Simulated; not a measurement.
## Geometry relaxation, with input and output: SiHCl₂O₂ (charge +1)

System: SiHCl₂O₂, charge +1.
Method: r2SCAN/def2-SVP, RKS.

The geometry comes from this level: PBE0-D4/def2-TZVP. Figures and captions count atoms from 1; the log counts them from 0 in places.

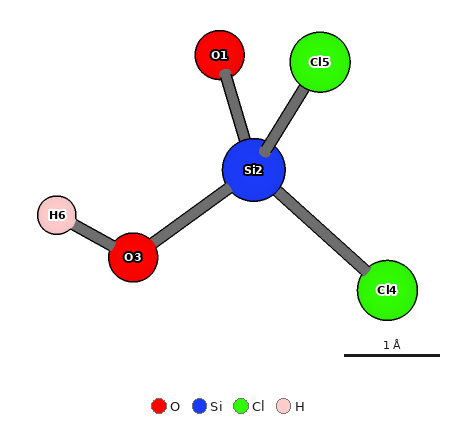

*The structure as given in the input (ball-and-stick view, seen at a tilt; atoms are numbered from 1 in the order of the input).*

Bond lengths as drawn: Cl–Si 2.01 to 2.03 Å, H–O 0.96 Å and O–Si 1.62 to 1.65 Å.

Results in brief:

| quantity | value |
| --- | --- |
| outcome | converged |
| total energy | −1360.020615 hartree |
| basis functions | 87 |
| largest force | 0.007 eV/Å |
| SCF solution under orbital rotations | stable |
| hardware | 1 thread of Arm Neoverse V1, 24 GiB of memory available, shared host |
| wall time | 2 min |
| peak memory | 0.18 GiB |

The input:
```yaml
crystal:
  periodic: [false, false, false]
  atoms:
    - symbol: O
      position_ang: [-1.226100, 0.180900, 1.211600]
    - symbol: Si
      position_ang: [-0.270900, 0.041200, -0.123700]
    - symbol: O
      position_ang: [1.051900, -0.855800, 0.114900]
    - symbol: Cl
      position_ang: [-1.218400, -0.789200, -1.696000]
    - symbol: Cl
      position_ang: [0.111400, 2.012000, -0.434200]
    - symbol: H
      position_ang: [1.594100, -0.653200, 0.881200]
basis:
  gaussian: {orbitals: def2-SVP}
total_charge: 1
hamiltonian: {xc: r2scan}
relax: {}
```

Command:
```bash
dft run run.yaml --threads 1 --pin off --max-ram 3480MiB --events-out events.jsonl --progress --plain --runs-dir runs
```

Log:
```
The last accepted step is kept in runs//last_step.txt (removed where the run ends without a failure and the disk answers)
Functional definition: r2SCAN
  name "r2SCAN"
  parameter k0 = 0.174
  parameter k1 = 0.065
  parameter a1 = 4.9479
  exchange = r2scan_x(k0 = k0, k1 = k1, a1 = a1)
  correlation = r2scan_c
930 factors; their error is unknown
mean field evaluation 1: about -36977.6778 eV, gradient 1.1e2 eV
mean field evaluation 2: about -36724.9475 eV, gradient 2.5e2 eV
mean field evaluation 4: about -36975.7661 eV, gradient 1.1e2 eV
mean field evaluation 8: about -37005.7763 eV, gradient 1.0e1 eV
mean field evaluation 16: about -37006.1096 eV, gradient 1.4e-3 eV
mean field evaluation 32: about -36999.1205 eV, gradient 4.0e1 eV
mean field evaluation 64: about -37005.8662 eV, gradient 1.6e0 eV
mean field evaluation 96: about -37005.9360 eV, gradient 4.6e-3 eV
mean field -37006.10959863 eV, -1359.9494441077 hartree, gradient 2.3e-6 eV, S^2 0.000000; 6 other end points of the search recorded, 0 dependent functions left out
the calculation of the forces begins
reference -37006.10960470 eV, -1359.9494443308 hartree; 32, 32 occupied and 55, 55 virtual orbitals, 930 factors
relax step   1: F+E_penalty+E_count = -37006.10959863 eV  Δ(F+E_penalty+E_count) = +0.000e0 eV  max|allowed force component| = 6.390e-1 eV/Å  Δτ_max = 0.0000 Å  (465 SCF iters, accepted)
these checks for a lower state are left out or cut short: starts, cluster_reference, orbital_swaps, neighbouring_geometries, increment
930 factors; their error is unknown
mean field -37006.31663389 eV, -1359.9570525131 hartree, gradient 1.4e-5 eV, S^2 0.000000; 1 other end points of the search recorded, 0 dependent functions left out
[... from here on the field's lines of each further geometry are left out, up to the last ...]
relax step   2: F+E_penalty+E_count = -37006.31663389 eV  Δ(F+E_penalty+E_count) = -2.070e-1 eV  max|allowed force component| = 1.092e0 eV/Å  Δτ_max = 0.1163 Å  (91 SCF iters, accepted)
relax step   3: F+E_penalty+E_count = -37006.73608116 eV  Δ(F+E_penalty+E_count) = -4.194e-1 eV  max|allowed force component| = 2.329e0 eV/Å  Δτ_max = 0.1956 Å  (52 SCF iters, accepted)
relax step   4: F+E_penalty+E_count = -37007.50816592 eV  Δ(F+E_penalty+E_count) = -7.721e-1 eV  max|allowed force component| = 2.409e0 eV/Å  Δτ_max = 0.1908 Å  (42 SCF iters, accepted)
relax step   5: F+E_penalty+E_count = -37007.94390462 eV  Δ(F+E_penalty+E_count) = -4.357e-1 eV  max|allowed force component| = 1.458e0 eV/Å  Δτ_max = 0.1552 Å  (36 SCF iters, accepted)
relax step   6: F+E_penalty+E_count = -37008.00351964 eV  Δ(F+E_penalty+E_count) = -5.962e-2 eV  max|allowed force component| = 7.091e-1 eV/Å  Δτ_max = 0.0430 Å  (31 SCF iters, accepted)
relax step   7: F+E_penalty+E_count = -37008.03741066 eV  Δ(F+E_penalty+E_count) = -3.389e-2 eV  max|allowed force component| = 2.588e-1 eV/Å  Δτ_max = 0.0416 Å  (32 SCF iters, accepted)
relax step   8: F+E_penalty+E_count = -37008.04255076 eV  Δ(F+E_penalty+E_count) = -5.140e-3 eV  max|allowed force component| = 1.733e-1 eV/Å  Δτ_max = 0.0363 Å  (31 SCF iters, accepted)
relax step   9: F+E_penalty+E_count = -37008.04533634 eV  Δ(F+E_penalty+E_count) = -2.786e-3 eV  max|allowed force component| = 3.064e-2 eV/Å  Δτ_max = 0.0231 Å  (31 SCF iters, accepted)
relax step  10: F+E_penalty+E_count = -37008.04588985 eV  Δ(F+E_penalty+E_count) = -5.535e-4 eV  max|allowed force component| = 3.298e-2 eV/Å  Δτ_max = 0.0138 Å  (31 SCF iters, accepted)
relax step  11: F+E_penalty+E_count = -37008.04613153 eV  Δ(F+E_penalty+E_count) = -2.417e-4 eV  max|allowed force component| = 2.120e-2 eV/Å  Δτ_max = 0.0106 Å  (31 SCF iters, accepted)
relax step  12: F+E_penalty+E_count = -37008.04620909 eV  Δ(F+E_penalty+E_count) = -7.756e-5 eV  max|allowed force component| = 3.034e-2 eV/Å  Δτ_max = 0.0050 Å  (32 SCF iters, accepted)
relax step  13: F+E_penalty+E_count = -37008.04621465 eV  Δ(F+E_penalty+E_count) = -5.557e-6 eV  max|allowed force component| = 2.631e-2 eV/Å  Δτ_max = 0.0024 Å  (27 SCF iters, accepted)
the calculation of the forces begins
reference -37008.04624488 eV, -1360.0206145445 hartree; 32, 32 occupied and 55, 55 virtual orbitals, 930 factors
relax step  14: F+E_penalty+E_count = -37008.04623855 eV  Δ(F+E_penalty+E_count) = -2.390e-5 eV  max|allowed force component| = 5.546e-3 eV/Å  Δτ_max = 0.0011 Å  (24 SCF iters, accepted)
```

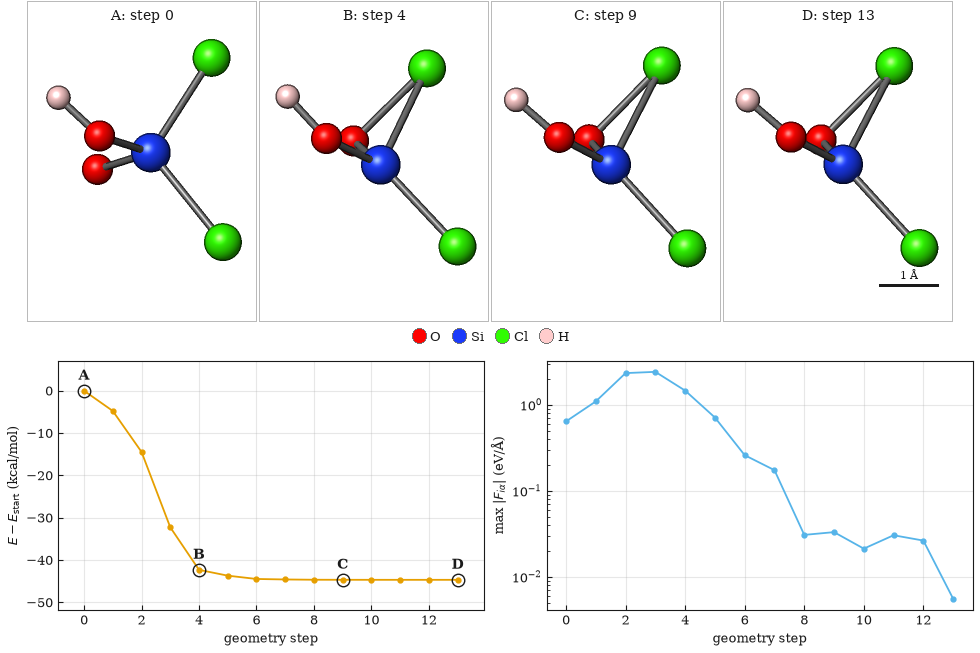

*Frames of the relaxation (ball-and-stick view, seen at a tilt) above the curves, on which the letters mark them (the first geometry is step 0 here and step 1 in the log).*

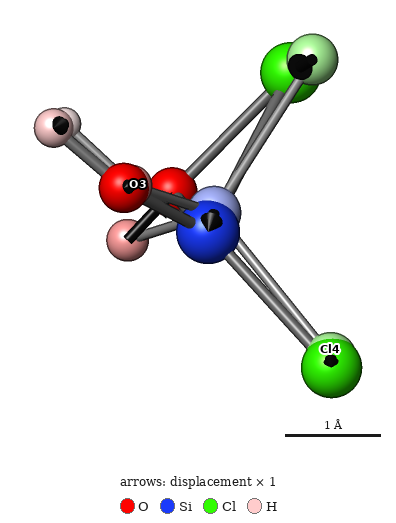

*Start (faint) and end (solid) with the displacements as black arrows, at true length (ball-and-stick view, seen at a tilt). The two geometries are laid on each other by the best rigid fit.*

O1 moves most after the best rigid fit: 0.69 Å. By element the largest moves are O 0.69 Å, Cl 0.56 Å, Si 0.29 Å, H 0.21 Å. Distances before and after: O1–Cl5 2.802 → 1.786 Å, Si2–Cl5 2.031 → 2.323 Å, Si2–Cl4 2.015 → 1.961 Å, Si2–O3 1.616 → 1.583 Å. New bonds form: O1–Cl5 (2.80 → 1.79 Å). Among the angles that change: O1–Si2–Cl5 98.7° → 49.9°, Si2–O3–H6 117.6° → 129.1°, O3–Si2–Cl4 105.7° → 116.5°. After 13 geometry steps the energy has fallen by 44.7 kcal/mol. The largest force component goes from 0.64 to 0.0055 eV/Å. (Atoms are counted from 1 in the order of the input.)

```
930 factors; their error is unknown
mean field -37008.04623855 eV, -1360.0206143119 hartree, gradient 1.3e-5 eV, S^2 0.000000; 1 other end points of the search recorded, 0 dependent functions left out
the calculation of the forces begins
reference -37008.04624488 eV, -1360.0206145445 hartree; 32, 32 occupied and 55, 55 virtual orbitals, 930 factors
Total energy: -37008.04624488 eV, -1360.0206145445 hartree
Atom 0 at    -1.013697     0.754913     0.911838 Å, force    -0.000475     0.000884     0.002862 eV/Å
Atom 1 at    -0.255011    -0.236389    -0.190160 Å, force    -0.002149    -0.003989    -0.005546 eV/Å
Atom 2 at     1.121928    -0.947083     0.133227 Å, force     0.002709     0.000237     0.003586 eV/Å
Atom 3 at    -1.235855    -0.898761    -1.753996 Å, force     0.000557     0.000716     0.000997 eV/Å
Atom 4 at    -0.289787     2.081092    -0.039885 Å, force     0.000138     0.002587    -0.000304 eV/Å
Atom 5 at     1.714423    -0.817872     0.892774 Å, force    -0.000779    -0.000435    -0.001594 eV/Å
Dipole moment:     0.460095    -0.008912     0.237218 e Å
```

Trajectory as extended XYZ (Å, eV, eV/Å), 14 frames, from step=1 to step=14:
```
6
Properties=species:S:1:pos:R:3:forces:R:3 step=1 energy=-37006.10960
O    -1.2261    0.1809    1.2116    0.1658   0.4591  -0.4410
Si   -0.2709    0.0412   -0.1237   -0.2631  -0.4095   0.1556
O     1.0519   -0.8558    0.1149    0.1624  -0.2150  -0.2539
Cl   -1.2184   -0.7892   -1.6960   -0.4854  -0.1476  -0.3744
Cl    0.1114    2.0120   -0.4342   -0.2188   0.4011   0.2769
H     1.5941   -0.6532    0.8812    0.6390  -0.0882   0.6367
6
Properties=species:S:1:pos:R:3:forces:R:3 step=2 energy=-37006.31663
O    -1.1987    0.2746    1.1484    0.2075   0.7821  -0.4829
Si   -0.2439   -0.0022   -0.1669    0.0505  -1.0916  -0.1823
O     1.0901   -0.8836    0.1377   -0.2100   0.2484  -0.2245
Cl   -1.2879   -0.8132   -1.7278    0.1869   0.1510   0.3125
Cl    0.0500    2.0262   -0.3524   -0.3976   0.0517   0.4748
H     1.6324   -0.6659    0.9149    0.1627  -0.1416   0.1024
6
Properties=species:S:1:pos:R:3:forces:R:3 step=3 energy=-37006.73608
O    -1.1498    0.4439    1.0635    0.7444   1.4751  -1.0417
Si   -0.2129   -0.0695   -0.2246    0.1738  -2.3290  -0.3520
O     1.1322   -0.9305    0.1611   -0.8181   0.9728  -0.1956
Cl   -1.3531   -0.8559   -1.7721    1.0424   0.5951   1.1216
Cl   -0.0553    2.0360   -0.2185   -0.8117  -0.4991   0.9684
H     1.6809   -0.6881    0.9444   -0.3308  -0.2149  -0.5006
6
Properties=species:S:1:pos:R:3:forces:R:3 step=4 energy=-37007.50817
O    -1.0906    0.6108    0.9925    1.1357   1.3586  -1.3574
Si   -0.2085   -0.1437   -0.2538   -0.0845  -2.4085  -0.2197
O     1.1501   -0.9617    0.1661   -0.9917   1.0778  -0.1919
Cl   -1.3566   -0.8718   -1.7893    1.2229   0.6194   1.2392
Cl   -0.1513    1.9966   -0.1049   -0.8982  -0.4035   1.0792
H     1.6989   -0.6942    0.9432   -0.3841  -0.2437  -0.5494
6
Properties=species:S:1:pos:R:3:forces:R:3 step=5 energy=-37007.94391
O    -1.0431    0.7577    0.9768    0.5951  -0.7502  -0.9878
Si   -0.2676   -0.2295   -0.2124    0.6739  -0.0110   1.4582
O     1.1201   -0.9860    0.1378   -0.8424   0.6638  -0.0711
Cl   -1.2318   -0.8727   -1.7715   -0.3102  -0.2005  -0.3660
Cl   -0.2318    1.9824   -0.0562   -0.0291   0.4559   0.0821
H     1.6961   -0.7160    0.8794   -0.0873  -0.1579  -0.1154
6
Properties=species:S:1:pos:R:3:forces:R:3 step=6 energy=-37008.00352
O    -1.0234    0.7483    0.9519    0.3642  -0.5159  -0.6087
Si   -0.2493   -0.2198   -0.2198    0.0535  -0.1442   0.7091
O     1.1223   -0.9733    0.1301   -0.4630   0.4172  -0.0603
Cl   -1.2467   -0.9004   -1.7661    0.0000   0.0389   0.0174
Cl   -0.2419    2.0183   -0.0347    0.0132   0.3183  -0.0221
H     1.6809   -0.7372    0.8924    0.0320  -0.1143  -0.0353
6
Properties=species:S:1:pos:R:3:forces:R:3 step=7 energy=-37008.03741
O    -0.9968    0.7309    0.9251   -0.0553   0.1534   0.0505
Si   -0.2478   -0.2306   -0.2065   -0.0641  -0.2588  -0.1437
O     1.1242   -0.9550    0.1233    0.0582   0.0749   0.0881
Cl   -1.2501   -0.8979   -1.7564    0.0328   0.0254   0.0215
Cl   -0.2596    2.0492   -0.0361   -0.0328   0.1019   0.0319
H     1.6720   -0.7608    0.9044    0.0612  -0.0967  -0.0484
6
Properties=species:S:1:pos:R:3:forces:R:3 step=8 energy=-37008.04255
O    -1.0209    0.7401    0.9011    0.0201   0.0689   0.0002
Si   -0.2596   -0.2502   -0.1998    0.1393  -0.0484   0.0237
O     1.1283   -0.9477    0.1353   -0.1733   0.0669  -0.0520
Cl   -1.2595   -0.8988   -1.7593    0.0817  -0.0149   0.0454
Cl   -0.2520    2.0656   -0.0227   -0.0497  -0.0354   0.0206
H     1.7058   -0.7731    0.8991   -0.0181  -0.0371  -0.0379
6
Properties=species:S:1:pos:R:3:forces:R:3 step=9 energy=-37008.04534
O    -1.0125    0.7494    0.9059   -0.0055  -0.0155   0.0105
Si   -0.2568   -0.2436   -0.1967    0.0083   0.0134   0.0207
O     1.1237   -0.9503    0.1302   -0.0178   0.0303   0.0221
Cl   -1.2446   -0.9056   -1.7558    0.0154   0.0021  -0.0002
Cl   -0.2711    2.0784   -0.0253   -0.0020   0.0004  -0.0236
H     1.7034   -0.7924    0.8954    0.0015  -0.0306  -0.0294
6
Properties=species:S:1:pos:R:3:forces:R:3 step=10 energy=-37008.04589
O    -1.0103    0.7529    0.9101   -0.0033  -0.0012   0.0028
Si   -0.2566   -0.2411   -0.1922    0.0017   0.0155  -0.0059
O     1.1223   -0.9508    0.1299    0.0054   0.0202   0.0330
Cl   -1.2377   -0.9035   -1.7552   -0.0051   0.0036  -0.0037
Cl   -0.2821    2.0829   -0.0324   -0.0037  -0.0173  -0.0077
H     1.7064   -0.8046    0.8936    0.0050  -0.0207  -0.0185
6
Properties=species:S:1:pos:R:3:forces:R:3 step=11 energy=-37008.04613
O    -1.0102    0.7548    0.9120   -0.0006   0.0024   0.0024
Si   -0.2552   -0.2385   -0.1901    0.0093   0.0036  -0.0083
O     1.1226   -0.9502    0.1311   -0.0042   0.0186   0.0212
Cl   -1.2352   -0.8999   -1.7543   -0.0079   0.0002  -0.0054
Cl   -0.2904    2.0841   -0.0385   -0.0001  -0.0152  -0.0003
H     1.7104   -0.8144    0.8935    0.0034  -0.0095  -0.0095
6
Properties=species:S:1:pos:R:3:forces:R:3 step=12 energy=-37008.04621
O    -1.0133    0.7549    0.9116    0.0003  -0.0014  -0.0019
Si   -0.2550   -0.2369   -0.1904   -0.0245   0.0028  -0.0159
O     1.1216   -0.9471    0.1340   -0.0116  -0.0110  -0.0290
Cl   -1.2362   -0.8997   -1.7547    0.0121   0.0087   0.0181
Cl   -0.2894    2.0820   -0.0389   -0.0002  -0.0035  -0.0016
H     1.7143   -0.8173    0.8922    0.0240   0.0043   0.0303
6
Properties=species:S:1:pos:R:3:forces:R:3 step=13 energy=-37008.04622
O    -1.0139    0.7547    0.9116    0.0001   0.0021   0.0011
Si   -0.2554   -0.2369   -0.1903    0.0179   0.0112   0.0259
O     1.1216   -0.9470    0.1339   -0.0043  -0.0034  -0.0084
Cl   -1.2357   -0.8977   -1.7535   -0.0155  -0.0133  -0.0263
Cl   -0.2898    2.0807   -0.0403   -0.0007   0.0016   0.0015
H     1.7151   -0.8178    0.8925    0.0026   0.0018   0.0062
6
Properties=species:S:1:pos:R:3:forces:R:3 step=14 energy=-37008.04624
O    -1.0137    0.7549    0.9118   -0.0005   0.0009   0.0029
Si   -0.2550   -0.2364   -0.1902   -0.0021  -0.0040  -0.0055
O     1.1219   -0.9471    0.1332    0.0027   0.0002   0.0036
Cl   -1.2359   -0.8988   -1.7540    0.0006   0.0007   0.0010
Cl   -0.2898    2.0811   -0.0399    0.0001   0.0026  -0.0003
H     1.7144   -0.8179    0.8928   -0.0008  -0.0004  -0.0016
```

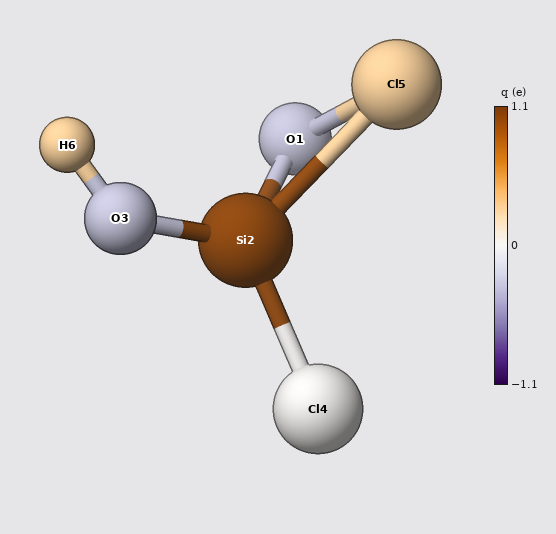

*Mulliken charges, as the colour of each atom (ball-and-stick view, seen at a tilt; atoms are numbered from 1 in the order of the input).*

By element: O −0.31 to −0.29, Si +1.03, Cl +0.01 to +0.29 and H +0.28 e.
